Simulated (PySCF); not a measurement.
## Electronic structure of C5H7BN (charge −1) in real space

Input file:

```
{"job": {"kind": "nmr", "xc": "PBE0", "basis": "pcSseg-1", "pop": false}, "charge": -1, "multiplicity": 1}
N     -0.130449    -2.313813     0.742024
C      0.038211    -0.947323     0.240795
B      1.169412    -0.490990    -0.664100
C      1.145678     0.967404    -1.059003
C      0.121006     1.796974    -0.589777
C     -0.899205     1.321710     0.244406
C     -0.927126    -0.024623     0.643198
H      0.743011    -2.571509     1.204949
H     -0.132567    -2.931681    -0.071564
H      2.044083    -1.278150    -1.042287
H      1.899570     1.438091    -1.709006
H      0.095108     2.861681    -0.872225
H     -1.683959     2.005060     0.590298
H     -1.736564    -0.378794     1.298612
```

Run with:

```sh
OMP_NUM_THREADS=1 python ens_run.py task.json out
```

Geometry: PBE0-D3(BJ)/def2-SVP.

Computed with PySCF, PBE0/pcSseg-1, SCF density, gas phase, non-relativistic.

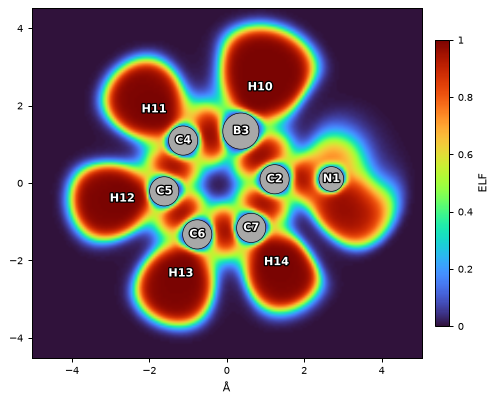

Figure 1. Electron localisation function on the plane of atoms B3, C4 and H11. Grey discs cover the atomic cores.

Describe what can be read from this map.

The plane passes through N, C, B and H nuclei. C–C (1.39 Å): the ELF peaks at about 0.95 between the atoms; localised, covalent bonding. C–N (1.47 Å): the ELF peaks at about 0.95 between the atoms (a covalent bond). C–B (1.51 Å): the ELF peaks at about 0.95 between the atoms: localised, covalent bonding. C–H (1.10 Å): the ELF climbs to about 1 towards the hydrogen, as it does in any bond to H: a covalent bond by its length. B–H (1.24 Å): the ELF climbs to about 1 towards the hydrogen (an ordinary covalent bond to hydrogen). The ELF also peaks beside N1, away from the bonds: lone-pair regions.

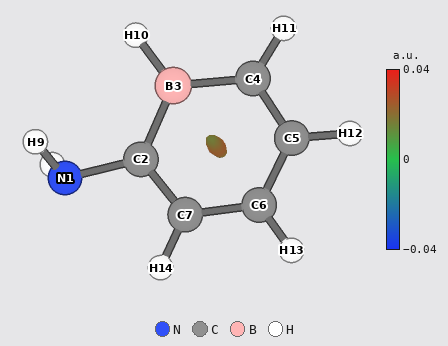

Figure 2. Non-covalent interaction (NCI) plot: the surface where the reduced density gradient is 0.5, for densities under 0.05 a.u., coloured by sign(λ₂)ρ; seen at an oblique angle.

Which non-covalent interactions does the plot reveal?

Inside the ring or cage of C2, B3, C4, C5, C6 and C7: steric crowding (red).

Time and hardware: the PBE0/pcSseg-1 NMR shielding run behind this (14 atoms in its input) took 31 s on one thread of Intel Xeon Platinum 8259CL, with a peak memory of 0.75 GiB. The host was shared with other jobs.
